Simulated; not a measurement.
A series of calculations on BH$_{4}$SOF

Part 1: Relaxation

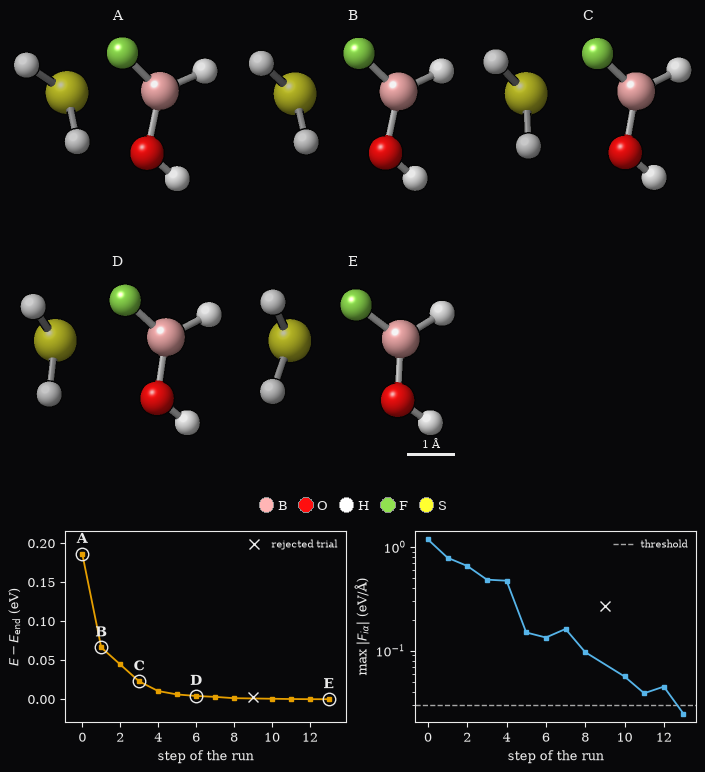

Frames of a relaxation of BH4SOF, marked on the history of the run. Style: ball-and-stick. Shown at a tilt.

The run was meant to prepare an end point of a later path (reaction) calculation, from a guessed geometry; whether the relaxed structure still is that end point isn't judged here.

Method: RHF/def2-SVP.

Input file:
```yaml
crystal:
  periodic: [false, false, false]
  atoms:
    - { symbol: B, position_ang: [-0.030056, -0.212145, 0.150324] }
    - { symbol: O, position_ang: [-0.254028, -0.612385, 1.443773] }
    - { symbol: H, position_ang: [-1.158221, -0.809756, 1.628157] }
    - { symbol: F, position_ang: [1.221706, -0.026612, -0.205053] }
    - { symbol: H, position_ang: [-0.903643, -0.115072, -0.659436] }
    - { symbol: S, position_ang: [-0.061005, 2.652217, 1.328055] }
    - { symbol: H, position_ang: [1.270533, 2.643871, 1.189655] }
    - { symbol: H, position_ang: [-0.080387, 1.508181, 2.080225] }
basis:
  gaussian: { orbitals: def2-SVP }
hamiltonian:
  xc: hf
relax:
  f_tol: 0.03
  max_steps: 50
```

Command:
```bash
dft run input.yaml --threads 2 --pin off --max-ram 3072MiB --backend cpu --events-out ev --progress --plain --runs-dir out
```

What happens along the run?

After 12 accepted moves (13 points after the start) the energy has fallen by 0.186 eV. Largest force component: 1.2 eV/Å at the start, 0.025 eV/Å at the end. The line search rejected the trial step at point 9 of the run, counted from 0. H8 moves most after the best rigid fit: 0.94 Å. By element the largest moves are H 0.94 Å, O 0.39 Å, S 0.34 Å, B 0.18 Å, F 0.13 Å. Among the contacts that change: B1–O2 1.372 → 1.336 Å, S6–H8 1.369 → 1.335 Å, S6–H7 1.339 → 1.334 Å. From step 0 to 1: S and H atoms move most (0.19 Å), energy −0.120 eV. From step 1 to 3: H8 moves most (0.34 Å), energy −0.044 eV. From step 3 to 6: H8 moves most (0.22 Å), energy −0.019 eV. From step 6 to 13: H8 moves most (0.25 Å), energy −0.004 eV.

| step | E − E(0), eV | largest force component, eV/Å | note |
| --- | --- | --- | --- |
| 0 | 0.0000 | 1.1857 |  |
| 1 | -0.1199 | 0.7894 |  |
| 2 | -0.1417 | 0.6582 |  |
| 3 | -0.1635 | 0.4853 |  |
| 4 | -0.1758 | 0.4741 |  |
| 5 | -0.1802 | 0.1501 |  |
| 6 | -0.1821 | 0.1341 |  |
| 7 | -0.1833 | 0.1622 |  |
| 8 | -0.1850 | 0.0970 |  |
| 9 | -0.1832 | 0.2731 | rejected |
| 10 | -0.1857 | 0.0564 |  |
| 11 | -0.1861 | 0.0389 |  |
| 12 | -0.1862 | 0.0450 |  |
| 13 | -0.1863 | 0.0246 |  |

Limits of the set-up: the start holds two separate molecules, 2.2 Å apart at their closest, whose relative position is a soft coordinate and is computed without a dispersion correction; Hartree-Fock leaves out electron correlation.

Part 2: Relaxation

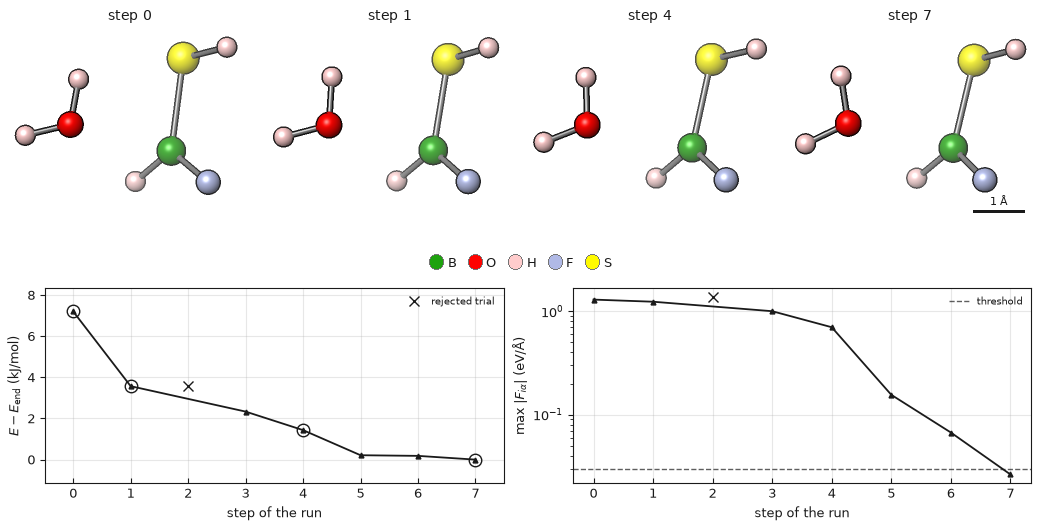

Frames of a relaxation of BH$_{4}$SOF, marked on the history of the run. Style: ball-and-stick. Shown at a tilt.

The run was meant to prepare an end point of a later path (reaction) calculation, from a guessed geometry; whether the relaxed structure still is that end point isn't judged here.

Method: RHF/def2-SVP.

Input file:
```yaml
crystal:
  periodic: [false, false, false]
  atoms:
    - { symbol: B, position_ang: [0.070617, 0.627474, -0.218004] }
    - { symbol: O, position_ang: [-0.230581, -0.374999, 2.172145] }
    - { symbol: H, position_ang: [-1.023519, -0.829638, 2.415128] }
    - { symbol: F, position_ang: [1.238576, 0.080665, -0.442381] }
    - { symbol: H, position_ang: [-0.936453, 0.118366, -0.599367] }
    - { symbol: S, position_ang: [-0.016772, 2.342919, 0.511409] }
    - { symbol: H, position_ang: [1.289076, 2.503168, 0.740664] }
    - { symbol: H, position_ang: [-0.386044, 0.560343, 2.376105] }
basis:
  gaussian: { orbitals: def2-SVP }
hamiltonian:
  xc: hf
relax:
  f_tol: 0.03
  max_steps: 50
```

Run as
```bash
dft run input.yaml --threads 2 --pin off --max-ram 3072MiB --backend cpu --events-out ev --progress --plain --runs-dir out
```

What happens along the run?

The largest move after the best rigid fit is that of H8, 0.42 Å. Largest moves by element: H 0.42 Å, S 0.25 Å, F 0.09 Å, B 0.07 Å, O 0.07 Å. Near-neighbour distances that change, for instance: B1–S6 1.866 → 1.822 Å, O2–H8 0.970 → 0.946 Å. Over 6 accepted moves (7 points after the start) the energy falls by 7.20 kJ/mol. Largest force component: 1.3 eV/Å at the start, 0.026 eV/Å at the end. The line search rejected the trial step at point 2 of the run, counted from 0. The run took 5.8 s on 2 threads of Arm Neoverse V2, on a shared host, peak memory 0.14 GiB. From step 0 to 1: H8 moves most (0.19 Å), energy −3.63 kJ/mol. From step 1 to 4: H7 moves most (0.18 Å), energy −2.14 kJ/mol. From step 4 to 7: H8 moves most (0.12 Å), energy −1.43 kJ/mol.

```json
{"step": "0", "E − E(0), kJ/mol": "0.00", "largest force component, eV/Å": "1.3023", "note": ""}
{"step": "1", "E − E(0), kJ/mol": "-3.63", "largest force component, eV/Å": "1.2419", "note": ""}
{"step": "2", "E − E(0), kJ/mol": "-3.60", "largest force component, eV/Å": "1.3911", "note": "rejected"}
{"step": "3", "E − E(0), kJ/mol": "-4.87", "largest force component, eV/Å": "1.0053", "note": ""}
{"step": "4", "E − E(0), kJ/mol": "-5.77", "largest force component, eV/Å": "0.7028", "note": ""}
{"step": "5", "E − E(0), kJ/mol": "-6.99", "largest force component, eV/Å": "0.1556", "note": ""}
{"step": "6", "E − E(0), kJ/mol": "-7.02", "largest force component, eV/Å": "0.0671", "note": ""}
{"step": "7", "E − E(0), kJ/mol": "-7.20", "largest force component, eV/Å": "0.0263", "note": ""}
```

Limits of the set-up: the start holds two separate molecules, 2.6 Å apart at their closest, whose relative position is a soft coordinate and is computed without a dispersion correction; Hartree-Fock leaves out electron correlation.

Part 3: Path

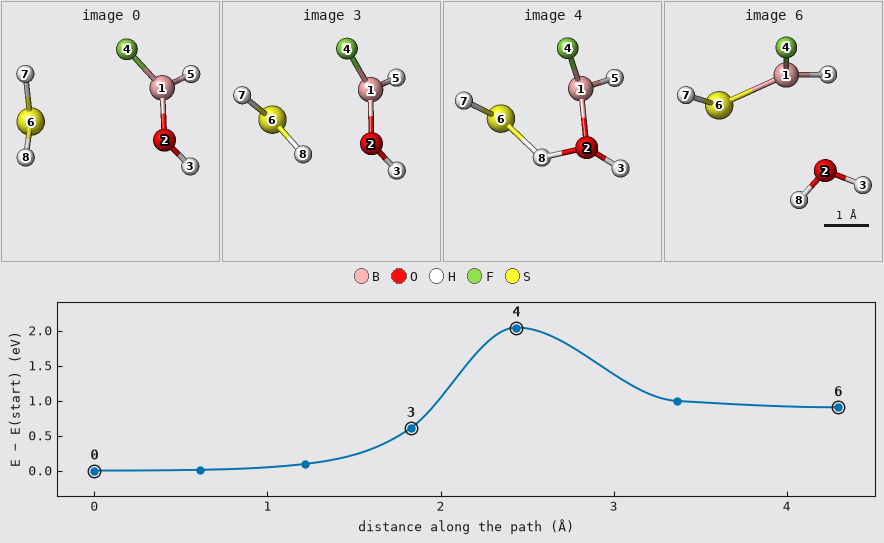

A nudged-elastic-band calculation for BH4SOF, made up at the start of BH$_{2}$OF and H2S. Images are numbered from 0 (start) to 6 (end). The picture is a ball-and-stick view, seen at a tilt.

Theory: RHF/def2-SVP. Set-up: 5 movable images; climbing image; force threshold 0.05 eV/Å; iteration limit 60; starting path through a guess of the saddle point.

What happens along the path, and what is the barrier?

Breaking: B1–O2 (1.34 → 1.50 at the top → 2.65 Å), S6–H8 (1.34 → 1.62 at the top → 3.25 Å). Forming: B1–S6 (3.61 → 2.19 at the top → 1.82 Å), O2–H8 (3.49 → 1.23 at the top → 0.95 Å). The energy climbs by 2.04 eV to image 4 and then falls by 1.14 eV, so the end point sits at +0.90 eV. The band converged in 21 iterations. The largest component of the band force went from 37 to 0.028 eV/Å. The climbing image converged on the top of the path. Its vibrational analysis gives one imaginary mode (1760i cm⁻¹), as a transition state must have.

Limits of the set-up: the start holds two separate molecules, 2.9 Å apart at their closest, whose relative position is a soft coordinate and is computed without a dispersion correction; Hartree-Fock leaves out electron correlation.

Cost: 50 s on 2 threads of Arm Neoverse V2, on a shared host, peak memory 0.14 GiB.
